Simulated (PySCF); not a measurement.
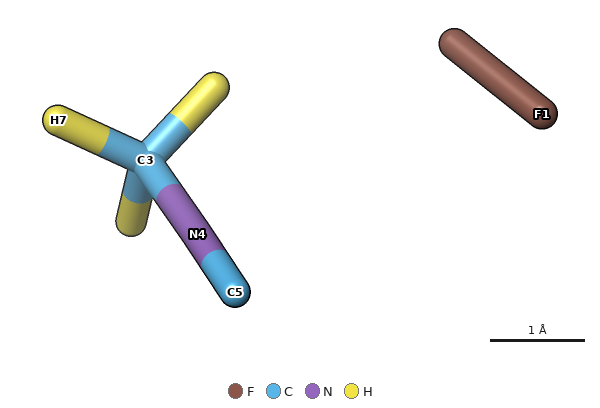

The structure as given in the input (stick view, seen at a tilt; atoms are numbered from 1 in the order of the input).

**C2H3F2N: geometry relaxation**

C2H3F2N, SMILES FF.[C-]#[N+]C, computed with PBE0-D3(BJ)/def2-SVPD geometry optimisation, gas phase (PySCF 2.14.0).

## The input
```
{"job": {"xc": "PBE0", "basis": "def2-SVPD", "d3": "d3bj", "grid": 2, "kind": "geom", "shake": 0.01}, "charge": 0, "multiplicity": 1, "parts": [{"atoms": "0-1", "charge": 0, "multiplicity": 1}, {"atoms": "2-7", "charge": 0, "multiplicity": 1}]}
F      0.930705     0.000732    -0.057437
F     -0.488416     0.082270    -0.198541
C     -2.686849    -0.888631     2.460925
N     -1.364271    -0.738510     3.029625
C     -0.343746    -0.625781     3.489480
H     -2.983189    -1.924481     2.540583
H     -3.367643    -0.257117     3.006094
H     -2.618497    -0.582720     1.414981
```

The first line tells a small driver script what to run in PySCF; the rest is the geometry in Å.

Hardware: 1 CPU thread, shared host.

Launched with:
```bash
OMP_NUM_THREADS=1 python <driver script> task.json out
```

## What the program printed
```
step   0  E = -331.62748422  max force = 0.128880
step   1  E = -331.62741365  max force = 0.095298
step   2  E = -331.62972204  max force = 0.054314
step   3  E = -331.63540611  max force = 0.020053
step   4  E = -331.63594947  max force = 0.009010
step   5  E = -331.63606550  max force = 0.000821
step   6  E = -331.63607770  max force = 0.000482
step   7  E = -331.63617600  max force = 0.001480
step   8  E = -331.63618252  max force = 0.000557
step   9  E = -331.63619306  max force = 0.000965
step  10  E = -331.63620322  max force = 0.001643
step  11  E = -331.63622244  max force = 0.001905
step  12  E = -331.63624629  max force = 0.001324
step  13  E = -331.63627909  max force = 0.001073
step  14  E = -331.63623874  max force = 0.002139
step  15  E = -331.63629799  max force = 0.001454
step  16  E = -331.63633601  max force = 0.002445
step  17  E = -331.63637127  max force = 0.002150
step  18  E = -331.63640107  max force = 0.000776
step  19  E = -331.63642534  max force = 0.001437
step  20  E = -331.63645772  max force = 0.002989
step  21  E = -331.63653573  max force = 0.005052
step  22  E = -331.63633769  max force = 0.008883
step  23  E = -331.63679972  max force = 0.003789
step  24  E = -331.63683015  max force = 0.002192
step  25  E = -331.63684643  max force = 0.000457
step  26  E = -331.63684799  max force = 0.000237
optimisation converged
```

## Trajectory as extended XYZ (Å, eV, eV/Å), 26 of the 27 frames kept, from step=0 to step=26
```
8
Properties=species:S:1:pos:R:3:forces:R:3 step=0 energy=-9024.04349
F     0.9307    0.0007   -0.0574   -1.7580   0.0931  -0.1500
F    -0.4884    0.0823   -0.1985    1.7453  -0.0943   0.1583
C    -2.6869   -0.8886    2.4609    1.9569   0.2812   0.2220
N    -1.3643   -0.7385    3.0296   -6.6273  -0.7873  -2.8064
C    -0.3438   -0.6258    3.4895    5.6172   0.6283   2.4896
H    -2.9832   -1.9245    2.5406   -0.2082  -0.5181  -0.0174
H    -3.3676   -0.2571    3.0061   -0.5012   0.3977   0.2687
H    -2.6185   -0.5827    1.4150   -0.2248  -0.0005  -0.1648
8
Properties=species:S:1:pos:R:3:forces:R:3 step=1 energy=-9024.04157
F     0.8109   -0.0621    0.0998    4.8850  -0.8529   1.8583
F    -0.3719    0.1435   -0.3457   -4.9004   0.8483  -1.8395
C    -2.6615   -0.8841    2.4613   -0.0615  -0.0081  -0.0591
N    -1.3799   -0.7405    3.0169   -0.0183  -0.0061   0.0085
C    -0.3165   -0.6221    3.4882    0.2288   0.0283   0.0803
H    -2.9825   -1.9311    2.5358   -0.0393  -0.0001  -0.0248
H    -3.3732   -0.2495    3.0045   -0.0480   0.0021  -0.0217
H    -2.6412   -0.5853    1.4049   -0.0463  -0.0114  -0.0020
8
Properties=species:S:1:pos:R:3:forces:R:3 step=2 energy=-9024.10438
F     0.9029   -0.0778    0.1347   -2.7929   0.4769  -1.0191
F    -0.4652    0.1588   -0.3788    2.7742  -0.4802   1.0342
C    -2.6610   -0.8839    2.4606    0.0229   0.0024  -0.0063
N    -1.3756   -0.7399    3.0179   -0.0389  -0.0073   0.0021
C    -0.3103   -0.6212    3.4884    0.0722   0.0097   0.0113
H    -2.9846   -1.9305    2.5336   -0.0109   0.0020  -0.0107
H    -3.3754   -0.2500    3.0019   -0.0133   0.0009  -0.0102
H    -2.6437   -0.5859    1.4041   -0.0133  -0.0044  -0.0013
8
Properties=species:S:1:pos:R:3:forces:R:3 step=3 energy=-9024.25905
F     0.8638   -0.0734    0.1308   -1.0312   0.1754  -0.3716
F    -0.4329    0.1530   -0.3689    1.0140  -0.1790   0.3870
C    -2.6573   -0.8832    2.4586    0.0257   0.0037  -0.0020
N    -1.3703   -0.7391    3.0155   -0.0636  -0.0089  -0.0106
C    -0.3036   -0.6199    3.4834    0.0356   0.0056  -0.0020
H    -2.9830   -1.9293    2.5304    0.0066  -0.0003   0.0005
H    -3.3736   -0.2497    2.9982    0.0069   0.0026   0.0008
H    -2.6428   -0.5859    1.4018    0.0060   0.0010  -0.0021
8
Properties=species:S:1:pos:R:3:forces:R:3 step=4 energy=-9024.27384
F     0.8360   -0.0716    0.1361    0.4475  -0.0823   0.2014
F    -0.4156    0.1488   -0.3641   -0.4633   0.0787  -0.1863
C    -2.6523   -0.8821    2.4544   -0.0043   0.0006  -0.0116
N    -1.3660   -0.7380    3.0098    0.0154   0.0003   0.0166
C    -0.2975   -0.6182    3.4742    0.0066   0.0021  -0.0107
H    -2.9773   -1.9284    2.5272   -0.0007   0.0011  -0.0026
H    -3.3675   -0.2481    2.9949   -0.0002  -0.0002  -0.0038
H    -2.6380   -0.5851    1.3976   -0.0009  -0.0003  -0.0029
8
Properties=species:S:1:pos:R:3:forces:R:3 step=5 energy=-9024.27700
F     0.8392   -0.0729    0.1424   -0.0422   0.0040   0.0060
F    -0.4224    0.1493   -0.3672    0.0263  -0.0075   0.0085
C    -2.6506   -0.8818    2.4530    0.0050   0.0015  -0.0074
N    -1.3638   -0.7376    3.0083   -0.0044  -0.0016   0.0076
C    -0.2949   -0.6176    3.4716    0.0077   0.0020  -0.0093
H    -2.9760   -1.9279    2.5258    0.0025   0.0005  -0.0012
H    -3.3660   -0.2478    2.9934    0.0029   0.0008  -0.0018
H    -2.6368   -0.5849    1.3961    0.0022   0.0002  -0.0024
8
Properties=species:S:1:pos:R:3:forces:R:3 step=6 energy=-9024.27733
F     0.8336   -0.0734    0.1502   -0.0248   0.0013   0.0123
F    -0.4237    0.1484   -0.3687    0.0093  -0.0047   0.0015
C    -2.6473   -0.8811    2.4503    0.0045   0.0013  -0.0064
N    -1.3603   -0.7368    3.0050   -0.0020  -0.0011   0.0063
C    -0.2906   -0.6166    3.4665    0.0050   0.0015  -0.0086
H    -2.9728   -1.9272    2.5234    0.0026   0.0007  -0.0012
H    -3.3625   -0.2470    2.9908    0.0031   0.0008  -0.0019
H    -2.6340   -0.5844    1.3933    0.0024   0.0002  -0.0021
8
Properties=species:S:1:pos:R:3:forces:R:3 step=7 energy=-9024.28000
F     0.7507   -0.0802    0.2630    0.0699  -0.0134   0.0394
F    -0.4408    0.1335   -0.3913   -0.0761   0.0138  -0.0434
C    -2.5996   -0.8708    2.4105   -0.0045  -0.0018   0.0068
N    -1.3097   -0.7264    2.9583    0.0226   0.0052  -0.0097
C    -0.2303   -0.6031    3.3960   -0.0169  -0.0050   0.0114
H    -2.9257   -1.9163    2.4882    0.0014   0.0005  -0.0017
H    -3.3115   -0.2347    2.9530    0.0016   0.0008  -0.0021
H    -2.5907   -0.5767    1.3527    0.0021  -0.0001  -0.0006
8
Properties=species:S:1:pos:R:3:forces:R:3 step=8 energy=-9024.28018
F     0.7494   -0.0806    0.2635    0.0224  -0.0050   0.0138
F    -0.4424    0.1339   -0.3927   -0.0286   0.0053  -0.0175
C    -2.5977   -0.8705    2.4098   -0.0022  -0.0016   0.0075
N    -1.3086   -0.7268    2.9600    0.0122   0.0038  -0.0123
C    -0.2307   -0.6044    3.4015   -0.0102  -0.0039   0.0117
H    -2.9243   -1.9160    2.4868    0.0013   0.0004  -0.0015
H    -3.3102   -0.2343    2.9513    0.0011   0.0007  -0.0020
H    -2.5872   -0.5763    1.3521    0.0041   0.0002   0.0002
8
Properties=species:S:1:pos:R:3:forces:R:3 step=9 energy=-9024.28047
F     0.7371   -0.0820    0.2732   -0.0496   0.0078  -0.0273
F    -0.4480    0.1338   -0.3992    0.0443  -0.0070   0.0227
C    -2.5875   -0.8688    2.4049    0.0006  -0.0008   0.0048
N    -1.3014   -0.7273    2.9627   -0.0050   0.0003  -0.0105
C    -0.2277   -0.6078    3.4148    0.0046  -0.0014   0.0127
H    -2.9158   -1.9139    2.4793    0.0005   0.0005  -0.0010
H    -3.3020   -0.2318    2.9427    0.0003   0.0003  -0.0017
H    -2.5707   -0.5740    1.3475    0.0043   0.0004   0.0004
8
Properties=species:S:1:pos:R:3:forces:R:3 step=10 energy=-9024.28074
F     0.7214   -0.0838    0.2828   -0.0845   0.0139  -0.0488
F    -0.4541    0.1343   -0.4077    0.0802  -0.0128   0.0437
C    -2.5746   -0.8669    2.3995    0.0038   0.0003   0.0010
N    -1.2931   -0.7286    2.9687   -0.0176  -0.0030  -0.0043
C    -0.2257   -0.6132    3.4362    0.0141   0.0007   0.0093
H    -2.9056   -1.9114    2.4699   -0.0002  -0.0001  -0.0005
H    -3.2923   -0.2288    2.9317   -0.0006   0.0004  -0.0011
H    -2.5481   -0.5710    1.3425    0.0049   0.0006   0.0006
8
Properties=species:S:1:pos:R:3:forces:R:3 step=11 energy=-9024.28127
F     0.6821   -0.0880    0.3059   -0.0980   0.0161  -0.0617
F    -0.4666    0.1359   -0.4280    0.0961  -0.0141   0.0547
C    -2.5441   -0.8624    2.3872    0.0081   0.0023  -0.0073
N    -1.2741   -0.7322    2.9835   -0.0304  -0.0082   0.0136
C    -0.2208   -0.6260    3.4839    0.0227   0.0037  -0.0003
H    -2.8815   -1.9054    2.4479   -0.0011  -0.0006   0.0004
H    -3.2693   -0.2219    2.9060   -0.0015   0.0002   0.0000
H    -2.4943   -0.5641    1.3318    0.0041   0.0007   0.0007
8
Properties=species:S:1:pos:R:3:forces:R:3 step=12 energy=-9024.28192
F     0.6251   -0.0946    0.3369   -0.0667   0.0109  -0.0466
F    -0.4799    0.1396   -0.4570    0.0681  -0.0079   0.0363
C    -2.5024   -0.8567    2.3719    0.0122   0.0044  -0.0155
N    -1.2496   -0.7379    3.0059   -0.0359  -0.0122   0.0341
C    -0.2153   -0.6437    3.5467    0.0235   0.0055  -0.0121
H    -2.8487   -1.8975    2.4185   -0.0017  -0.0006   0.0012
H    -3.2377   -0.2126    2.8716   -0.0019  -0.0004   0.0008
H    -2.4196   -0.5550    1.3196    0.0023   0.0003   0.0017
8
Properties=species:S:1:pos:R:3:forces:R:3 step=14 energy=-9024.28171
F     0.3645   -0.1163    0.4527    0.0809  -0.0174   0.0832
F    -0.4992    0.1557   -0.5839   -0.0537   0.0272  -0.1100
C    -2.3315   -0.8364    2.3237    0.0116   0.0084  -0.0241
N    -1.1659   -0.7676    3.1123   -0.0329  -0.0164   0.0593
C    -0.2121   -0.7184    3.7902    0.0129   0.0076  -0.0376
H    -2.7117   -1.8661    2.3066   -0.0036  -0.0002   0.0041
H    -3.1040   -0.1760    2.7386   -0.0030  -0.0034   0.0054
H    -2.1083   -0.5220    1.2960   -0.0122  -0.0057   0.0196
8
Properties=species:S:1:pos:R:3:forces:R:3 step=15 energy=-9024.28332
F     0.4514   -0.1104    0.4163    0.0528  -0.0076   0.0560
F    -0.4951    0.1528   -0.5487   -0.0410   0.0136  -0.0748
C    -2.3874   -0.8433    2.3404    0.0138   0.0062  -0.0203
N    -1.1930   -0.7593    3.0832   -0.0245  -0.0138   0.0578
C    -0.2116   -0.6959    3.7192    0.0081   0.0056  -0.0322
H    -2.7581   -1.8766    2.3430   -0.0025  -0.0003   0.0030
H    -3.1499   -0.1882    2.7817   -0.0020  -0.0020   0.0035
H    -2.2066   -0.5321    1.3034   -0.0046  -0.0018   0.0071
8
Properties=species:S:1:pos:R:3:forces:R:3 step=16 energy=-9024.28436
F     0.4552   -0.1066    0.4058    0.1034  -0.0235   0.1146
F    -0.4807    0.1572   -0.5666   -0.0962   0.0274  -0.1257
C    -2.3968   -0.8472    2.3555   -0.0008   0.0013  -0.0091
N    -1.2062   -0.7659    3.1042    0.0127  -0.0048   0.0408
C    -0.2176   -0.7004    3.7289   -0.0154   0.0010  -0.0276
H    -2.7693   -1.8800    2.3541   -0.0012  -0.0006   0.0035
H    -3.1612   -0.1921    2.7933   -0.0005  -0.0014   0.0048
H    -2.2099   -0.5345    1.3201   -0.0020   0.0005  -0.0013
8
Properties=species:S:1:pos:R:3:forces:R:3 step=17 energy=-9024.28532
F     0.4374   -0.1024    0.4131    0.0841  -0.0209   0.1034
F    -0.4633    0.1593   -0.5933   -0.0790   0.0239  -0.1105
C    -2.3971   -0.8499    2.3660   -0.0111  -0.0015   0.0017
N    -1.2109   -0.7725    3.1218    0.0313   0.0027   0.0081
C    -0.2141   -0.7053    3.7333   -0.0231  -0.0029  -0.0094
H    -2.7722   -1.8817    2.3605    0.0003   0.0004   0.0024
H    -3.1631   -0.1941    2.8002    0.0014  -0.0012   0.0036
H    -2.2025   -0.5356    1.3325   -0.0041  -0.0005   0.0008
8
Properties=species:S:1:pos:R:3:forces:R:3 step=18 energy=-9024.28613
F     0.4045   -0.0973    0.4306    0.0175  -0.0068   0.0352
F    -0.4406    0.1605   -0.6274   -0.0131   0.0095  -0.0399
C    -2.3927   -0.8522    2.3753   -0.0161  -0.0045   0.0163
N    -1.2096   -0.7795    3.1368    0.0303   0.0086  -0.0330
C    -0.2054   -0.7116    3.7356   -0.0160  -0.0055   0.0148
H    -2.7708   -1.8829    2.3662    0.0004  -0.0002   0.0018
H    -3.1591   -0.1953    2.8070    0.0013  -0.0005   0.0033
H    -2.1917   -0.5364    1.3435   -0.0044  -0.0006   0.0013
8
Properties=species:S:1:pos:R:3:forces:R:3 step=19 energy=-9024.28679
F     0.3310   -0.0927    0.4631   -0.0364   0.0105  -0.0488
F    -0.4051    0.1629   -0.6772    0.0466  -0.0073   0.0442
C    -2.3725   -0.8533    2.3819   -0.0232  -0.0075   0.0295
N    -1.1972   -0.7894    3.1563    0.0232   0.0139  -0.0739
C    -0.1911   -0.7252    3.7521   -0.0043  -0.0070   0.0370
H    -2.7561   -1.8818    2.3653   -0.0008  -0.0011   0.0026
H    -3.1400   -0.1935    2.8071   -0.0003  -0.0003   0.0047
H    -2.1580   -0.5354    1.3535   -0.0049  -0.0012   0.0046
8
Properties=species:S:1:pos:R:3:forces:R:3 step=20 energy=-9024.28767
F     0.3310   -0.0848    0.4735   -0.1035   0.0334  -0.1537
F    -0.3649    0.1631   -0.6974    0.1069  -0.0312   0.1505
C    -2.4012   -0.8600    2.4007   -0.0103  -0.0089   0.0411
N    -1.2023   -0.7895    3.1379    0.0073   0.0137  -0.0903
C    -0.1745   -0.7176    3.6944    0.0064  -0.0075   0.0500
H    -2.7807   -1.8901    2.3985   -0.0014  -0.0018   0.0014
H    -3.1577   -0.2024    2.8484   -0.0016   0.0012   0.0029
H    -2.2193   -0.5436    1.3656   -0.0038   0.0010  -0.0019
8
Properties=species:S:1:pos:R:3:forces:R:3 step=21 energy=-9024.28979
F     0.2533   -0.0701    0.5072   -0.1176   0.0535  -0.2598
F    -0.2736    0.1642   -0.7550    0.1212  -0.0513   0.2561
C    -2.4169   -0.8688    2.4281   -0.0026  -0.0096   0.0464
N    -1.1927   -0.7967    3.1229   -0.0137   0.0146  -0.1088
C    -0.1439   -0.7217    3.6378    0.0227  -0.0070   0.0613
H    -2.7953   -1.8991    2.4399   -0.0027  -0.0027   0.0013
H    -3.1574   -0.2112    2.9015   -0.0035   0.0020   0.0026
H    -2.2704   -0.5530    1.3870   -0.0038   0.0005   0.0010
8
Properties=species:S:1:pos:R:3:forces:R:3 step=22 energy=-9024.28440
F    -0.0988    0.0120    0.5043    0.1531   0.0280  -0.4568
F     0.1755    0.1536   -0.8551   -0.1220  -0.0262   0.4299
C    -2.5002   -0.9104    2.5602    0.0194  -0.0025   0.0109
N    -1.1683   -0.8224    3.0148   -0.0903   0.0222  -0.1040
C    -0.0463   -0.7331    3.3369    0.0799  -0.0073   0.0946
H    -2.8593   -1.9438    2.6483   -0.0056  -0.0047   0.0031
H    -3.1450   -0.2540    3.1586   -0.0081   0.0014   0.0025
H    -2.5486   -0.6014    1.5074   -0.0263  -0.0110   0.0198
8
Properties=species:S:1:pos:R:3:forces:R:3 step=23 energy=-9024.29698
F     0.1419   -0.0291    0.5146   -0.0378   0.0199  -0.1949
F    -0.0456    0.1686   -0.8448    0.0347  -0.0214   0.1919
C    -2.4963   -0.8958    2.5137    0.0249  -0.0004   0.0104
N    -1.1979   -0.8070    3.0554   -0.0367   0.0041  -0.0294
C    -0.1124   -0.7264    3.4872    0.0193   0.0003   0.0127
H    -2.8587   -1.9300    2.5774   -0.0037  -0.0029   0.0004
H    -3.1797   -0.2418    3.0705   -0.0064   0.0015  -0.0005
H    -2.4814   -0.5858    1.4602    0.0057  -0.0011   0.0093
8
Properties=species:S:1:pos:R:3:forces:R:3 step=24 energy=-9024.29780
F     0.1089   -0.0258    0.5052   -0.0150   0.0075  -0.1106
F    -0.0135    0.1726   -0.8591    0.0138  -0.0103   0.1127
C    -2.4957   -0.8987    2.5254    0.0083  -0.0016   0.0038
N    -1.1971   -0.8117    3.0658   -0.0159   0.0047  -0.0146
C    -0.1125   -0.7337    3.5007    0.0143   0.0008   0.0070
H    -2.8597   -1.9325    2.5883   -0.0015  -0.0011   0.0014
H    -3.1783   -0.2441    3.0829   -0.0032   0.0000   0.0004
H    -2.4806   -0.5879    1.4726   -0.0007  -0.0001  -0.0001
8
Properties=species:S:1:pos:R:3:forces:R:3 step=25 energy=-9024.29825
F     0.0795   -0.0230    0.5025    0.0012  -0.0137   0.0221
F     0.0296    0.1737   -0.8632   -0.0005   0.0111  -0.0235
C    -2.5057   -0.9023    2.5373   -0.0022  -0.0015  -0.0011
N    -1.1958   -0.8094    3.0484   -0.0015   0.0029   0.0068
C    -0.1049   -0.7287    3.4672    0.0006   0.0011  -0.0027
H    -2.8646   -1.9372    2.6108    0.0017   0.0000   0.0005
H    -3.1783   -0.2490    3.1084    0.0004   0.0001  -0.0004
H    -2.5157   -0.5939    1.4837    0.0003  -0.0001  -0.0018
8
Properties=species:S:1:pos:R:3:forces:R:3 step=26 energy=-9024.29829
F     0.0831   -0.0259    0.5018    0.0000  -0.0113   0.0118
F     0.0239    0.1751   -0.8631    0.0004   0.0088  -0.0122
C    -2.5040   -0.9016    2.5361   -0.0019  -0.0011  -0.0011
N    -1.1965   -0.8084    3.0530    0.0012   0.0033   0.0031
C    -0.1065   -0.7273    3.4742   -0.0004   0.0009  -0.0014
H    -2.8630   -1.9367    2.6080    0.0010  -0.0001   0.0006
H    -3.1793   -0.2485    3.1041   -0.0001  -0.0001  -0.0003
H    -2.5093   -0.5933    1.4824   -0.0003  -0.0005  -0.0005
```

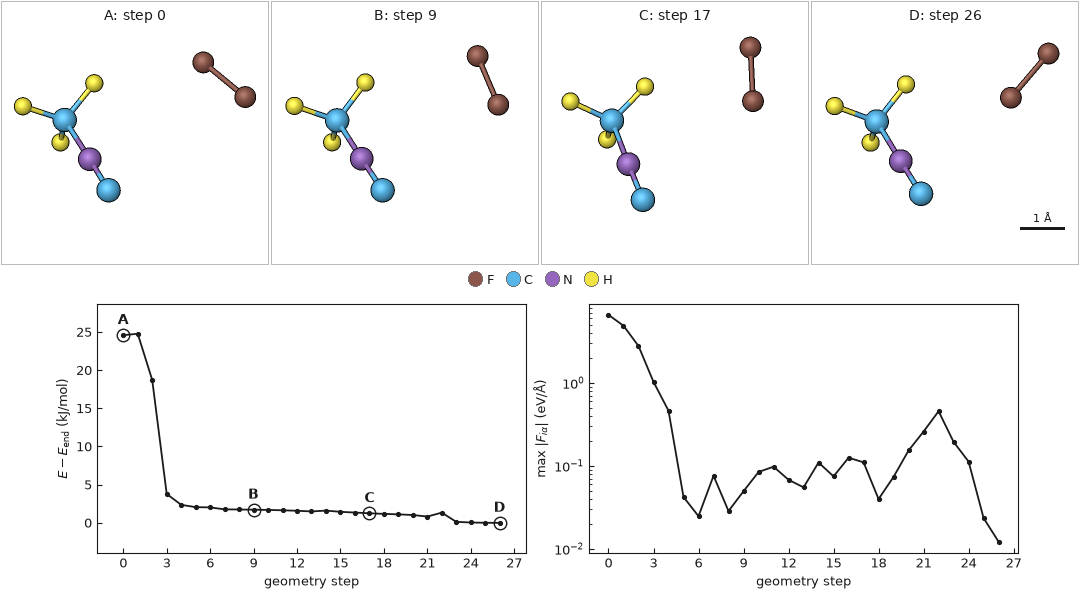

Frames of the relaxation (ball-and-stick view, seen at a tilt) above the curves, on which the letters mark them (steps are counted from 0).

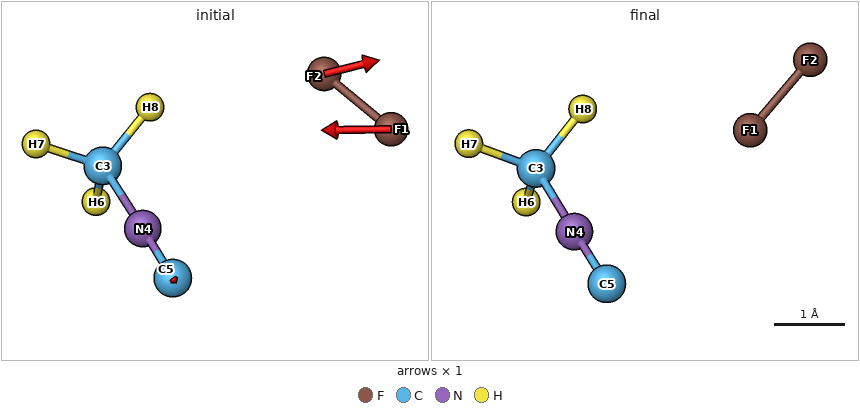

Before (left) and after (right) the relaxation, at one scale (ball-and-stick view, seen at a tilt). The red arrows give the displacements, at true length. The largest move after the best rigid fit is that of F1, 1.05 Å. Largest moves by element: F 1.05 Å, C 0.10 Å, H 0.07 Å, N 0.05 Å. Among the contacts that change: F1–F2 1.428 → 1.381 Å, N4–C5 1.125 → 1.171 Å, C3–N4 1.447 → 1.409 Å, C3–H6 1.080 → 1.098 Å. Among the angles that change: N4–C3–H8 106.9° → 109.7°. Over 26 geometry steps the energy falls by 24.6 kJ/mol. Largest force component: 6.6 eV/Å at the start, 0.012 eV/Å at the end. (Atoms are counted from 1 in the order of the input.)

## Key numbers

```tsv
quantity	value
outcome	converged
total energy	−331.636848 hartree
dipole moment	3.85 D
point group	C1
wall time	2.5 min
peak memory	0.57 GiB
```

Hardware: one thread of Arm Neoverse V2. The machine was shared with other jobs.
